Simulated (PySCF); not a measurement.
## Single-point calculation, with input and output: LaN3O6

System: LaN3O6 (La(NO2)3).
Method: RKS r2SCAN, La lcecp-1-SVP with ECP46, O def2-SVP, N def2-SVP; non-relativistic Hamiltonian with a scalar-relativistic core potential; density fitting (PySCF 2.14.0).

It belongs to a series of runs on one base structure; here: grid = [99, 590].

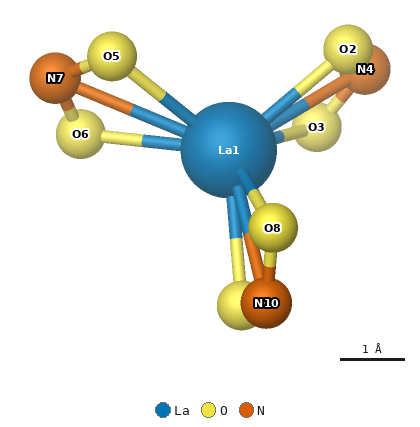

Fig. 1: The structure (ball-and-stick view, seen at a tilt; atoms are numbered from 1 in the order of the input). Sticks mark near contacts. Bond lengths as drawn: La–N 2.95 Å, La–O 2.48 Å and N–O 1.26 Å.

### The input
```python
mol = gto.M(atom='''
La     0.00000    -0.00000     0.00000
O      2.25114    -0.00001     1.05139
O      2.25114    -0.00001    -1.05139
N      2.95329    -0.00001     0.00000
O     -1.12556     1.94955     1.05139
O     -1.12556     1.94955    -1.05139
N     -1.47663     2.55763     0.00000
O     -1.12558    -1.94954     1.05139
O     -1.12558    -1.94954    -1.05139
N     -1.47666    -2.55761    -0.00000''',
    basis={'La': 'lcecp-1-SVP', 'O': 'def2-SVP', 'N': 'def2-SVP'},
    ecp={'La': 'lcecp-1-SVP'},
    charge=0, spin=0)
mf = dft.RKS(mol, xc='R2SCAN')
mf.grids.atom_grid = (99, 590)  # f atoms: at least (60, 302), unpruned
mf = mf.density_fit()  # La AutoAux, O def2-universal-JKFIT, N def2-universal-JKFIT
mf.conv_tol = 1e-08; mf.max_cycle = 55
mf.kernel(dm0)
```

The script is an equivalent of the set-up of the self-consistent field. The run itself was carried out by a driver, which started from the orbitals of the step before it where there was one and computed the further properties.

Hardware: 4 threads of AMD EPYC (Zen 3), 189 GiB of memory available, shared host.

Command:
```bash
OMP_NUM_THREADS=4 python <driver script>
```

### Log
```
init E= -652.717948973023
  HOMO = -0.225698958431667  LUMO = -0.0992229039476652  gap/eV = 3.44159
cycle= 1 E= -645.852208675705  delta_E= 6.87  |g|= 1.65  |ddm|=  4.1
  HOMO = -0.22502969913247  LUMO = -0.185943957570825  gap/eV = 1.06358
cycle= 2 E= -643.661750706199  delta_E= 2.19  |g|= 3.77  |ddm|= 3.41
  HOMO = -0.272360203867323  LUMO = -0.15649440285333  gap/eV = 3.15287
cycle= 3 E= -646.394061928184  delta_E= -2.73  |g|= 0.116  |ddm|= 2.42
  HOMO = -0.262214102199972  LUMO = -0.145659135837857  gap/eV = 3.17162
cycle= 4 E= -646.395754802166  delta_E= -0.00169  |g|= 0.0577  |ddm|= 0.133
  HOMO = -0.266488551028553  LUMO = -0.150032113158769  gap/eV = 3.16894
cycle= 5 E= -646.39626481014  delta_E= -0.00051  |g|= 0.0191  |ddm|= 0.0592
  HOMO = -0.265358056740356  LUMO = -0.149137505958281  gap/eV = 3.16252
cycle= 6 E= -646.396363973058  delta_E= -9.92e-05  |g|= 0.00284  |ddm|= 0.029
  HOMO = -0.265231915150301  LUMO = -0.148966426807885  gap/eV = 3.16375
cycle= 7 E= -646.39636608729  delta_E= -2.11e-06  |g|= 0.000475  |ddm|= 0.00483
  HOMO = -0.265257682643878  LUMO = -0.148991065213879  gap/eV = 3.16378
cycle= 8 E= -646.396366134123  delta_E= -4.68e-08  |g|= 2.92e-05  |ddm|= 0.00052
  HOMO = -0.265257335620101  LUMO = -0.148990672573504  gap/eV = 3.16378
cycle= 9 E= -646.396366134228  delta_E= -1.05e-10  |g|= 1.84e-05  |ddm|= 2.49e-05
  HOMO = -0.265256895654558  LUMO = -0.14899109940959  gap/eV = 3.16375
Extra cycle  E= -646.396366133918  delta_E= 3.11e-10  |g|= 4.41e-05  |ddm|= 3.85e-05
converged SCF energy = -646.396366133918
```

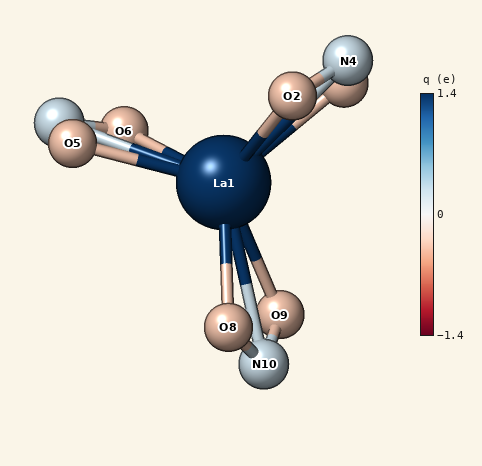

Fig. 2: Mulliken charges, as the colour of each atom (ball-and-stick view, seen at a tilt; atoms are numbered from 1 in the order of the input). By element: La +1.36, O −0.37 and N +0.28 e.

### Key numbers

- outcome: converged
- total energy: −646.396366 hartree
- HOMO: −7.22 eV
- LUMO: −4.05 eV
- largest force (length of the vector): 0.068 eV/Å
- dipole moment: 0.00 D
- wall time: 65 s (CPU time 4.3 min)
- peak memory: 5.4 GiB

### Notes

Settings chosen away from the usual ones: grid = [99, 590].
